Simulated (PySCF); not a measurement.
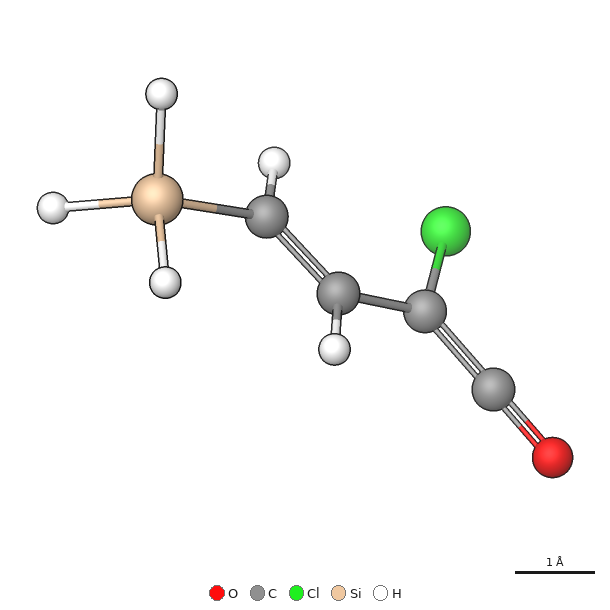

The picture shows a molecular structure as a ball-and-stick model.

The geometry was computed by an optimisation with PBE0-D3(BJ)/def2-SVP. No frequency run is at hand to confirm it as a minimum.

> Count the atoms of each element.

C₄H₅ClOSi, 12 atoms: 4 carbon, 5 hydrogen, 1 chlorine, 1 oxygen and 1 silicon.

> Name functional groups in it.

Among them: alkene, C–Cl bond, Si–H bond.

More results for the same structure follow; atom numbers are the same in all pictures, views and colours differ.

Shape

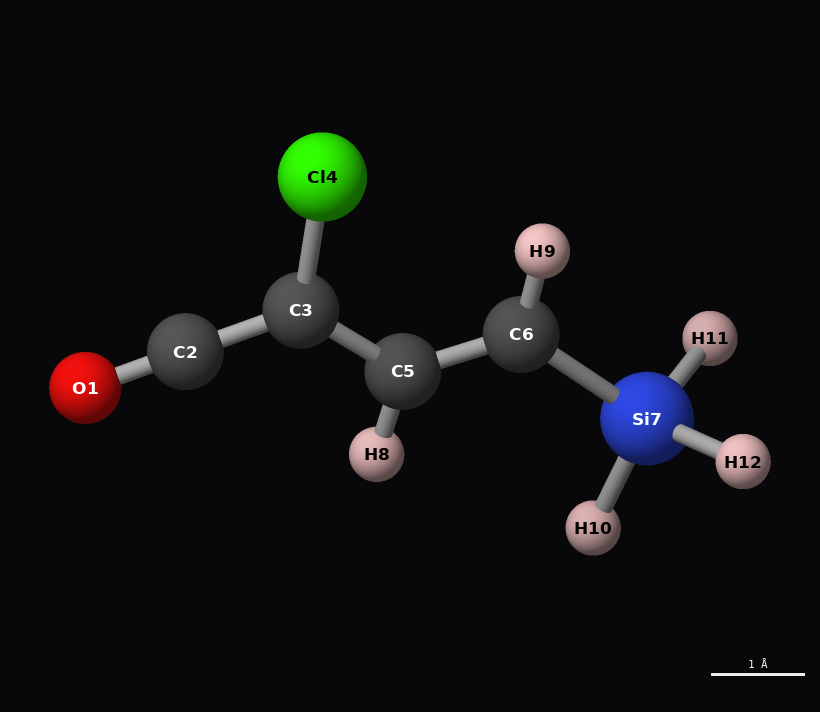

No frequency run is at hand to confirm it as a minimum.

Give these bond angles: O1–C2–C3, C2–C3–Cl4, C2–C3–C5, Cl4–C3–C5, C3–C5–C6, C3–C5–H8, C6–C5–H8, C5–C6–Si7, C5–C6–H9, Si7–C6–H9, C6–Si7–H10, C6–Si7–H11.

| angle | degrees |
| --- | --- |
| O1–C2–C3 | 179.8 |
| C2–C3–Cl4 | 115.4 |
| C2–C3–C5 | 123.0 |
| Cl4–C3–C5 | 121.7 |
| C3–C5–C6 | 125.4 |
| C3–C5–H8 | 114.3 |
| C6–C5–H8 | 120.3 |
| C5–C6–Si7 | 122.8 |
| C5–C6–H9 | 117.4 |
| Si7–C6–H9 | 119.7 |
| C6–Si7–H10 | 108.7 |
| C6–Si7–H11 | 111.4 |

NMR shielding

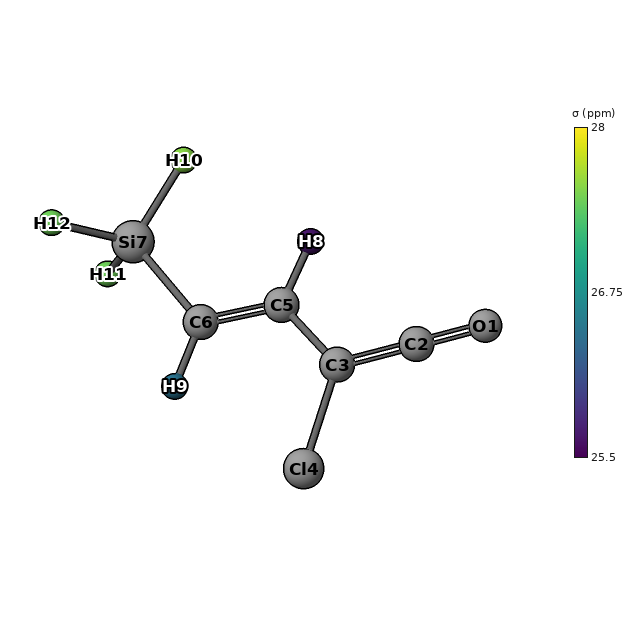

Atoms are coloured by their isotropic NMR shieldings (H only, the others grey). No frequency run is at hand to confirm it as a minimum. Properties computed with GIAO PBE0/6-31G* NMR shielding, non-relativistic, gas phase (PySCF 2.14.0).

> Which H atom is the most shielded (lowest chemical shift)?

H10 (27.56 ppm).

> Which H atom is the least shielded (highest chemical shift)?

H8 (25.66 ppm).

> How wide is the range of H shifts?

1.90 ppm.

Give the isotropic NMR shieldings of the H atoms atom by atom.

```json
{"atom": "H8", "σ (ppm)": "25.66"}
{"atom": "H9", "σ (ppm)": "26.45"}
{"atom": "H10", "σ (ppm)": "27.56"}
{"atom": "H11", "σ (ppm)": "27.45"}
{"atom": "H12", "σ (ppm)": "27.45"}
```

Excitation

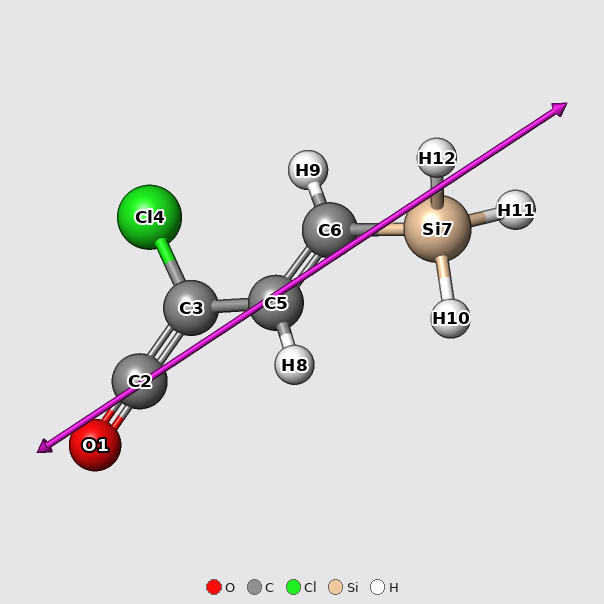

The double arrow shows the direction of the transition dipole to excited singlet state 5 (its length means nothing). No frequency run is at hand to confirm it as a minimum. Method: TDDFT PBE0/def2-SVP, vertical, gas phase, core orbitals frozen in the response (PySCF 2.14.0).

> How is the transition polarised?

Close to the long direction O1···Si7.

> Where does the transition lie, and how strong is it?

6.40 eV (194 nm), oscillator strength 0.100, mainly HOMO−3 → LUMO (weight 0.52); transition dipole 2.03 D.

Quadrupole coupling

No frequency run is at hand to confirm it as a minimum. Electric field gradients from the ground-state density, PBE0/cc-pVDZ (PySCF 2.14.0), non-relativistic apart from any core potentials.

Give the largest field-gradient component, the quadrupole coupling constant and the asymmetry for 17O at O1 (Q = −25.6 mb), 35Cl at Cl4 (Q = −81.7 mb).

```csv
atom,V_zz (a.u.),e²qQ/h (MHz),η
O1,−1.076,6.47,0.36
Cl4,3.877,−74.4,0.06
```

Polarisability

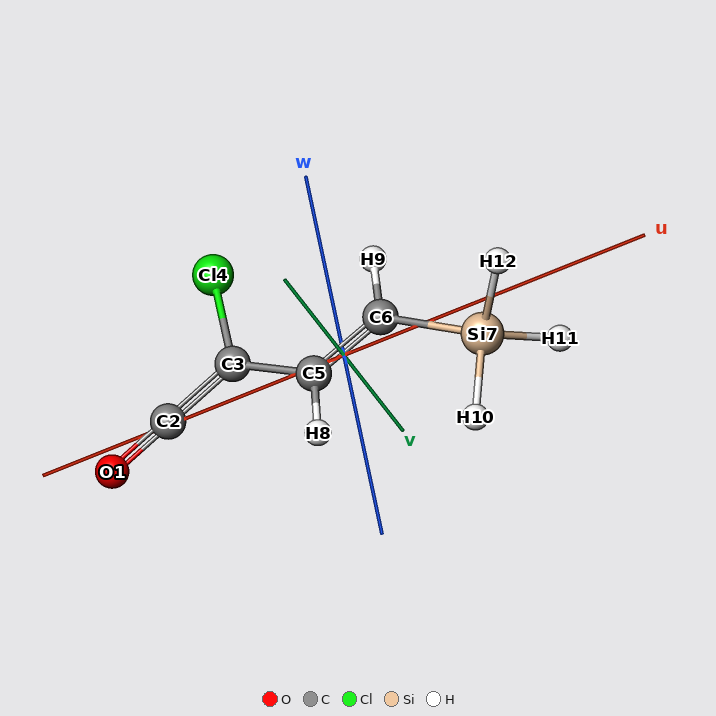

The lines u, v and w are the principal axes of the static dipole polarisability. No frequency run is at hand to confirm it as a minimum. Method: B3LYP/def2-SVPD (PySCF 2.14.0).

> Along which axis is the molecule most polarisable, and along which least?

Most along u (close to the long direction O1···Si7), least along v.

> Give the three principal values.

u 150.2, v 65.2, w 90.9 bohr³; mean 102.1, anisotropy 75.5 bohr³.

Wall time of the runs with 12 atoms in the input: PBE0/6-31G* NMR shielding, 9.9 s; TDDFT PBE0/def2-SVP, 11 s; PBE0/cc-pVDZ NMR shielding, 11 s; PBE0-D3(BJ)/def2-SVP geometry optimisation, 37 s; TDDFT B3LYP/def2-SVPD, 49 s. They ran on one thread of Intel Xeon 6975P-C. This isn't a like-for-like benchmark. The hosts were shared with other jobs, which can slow a run.
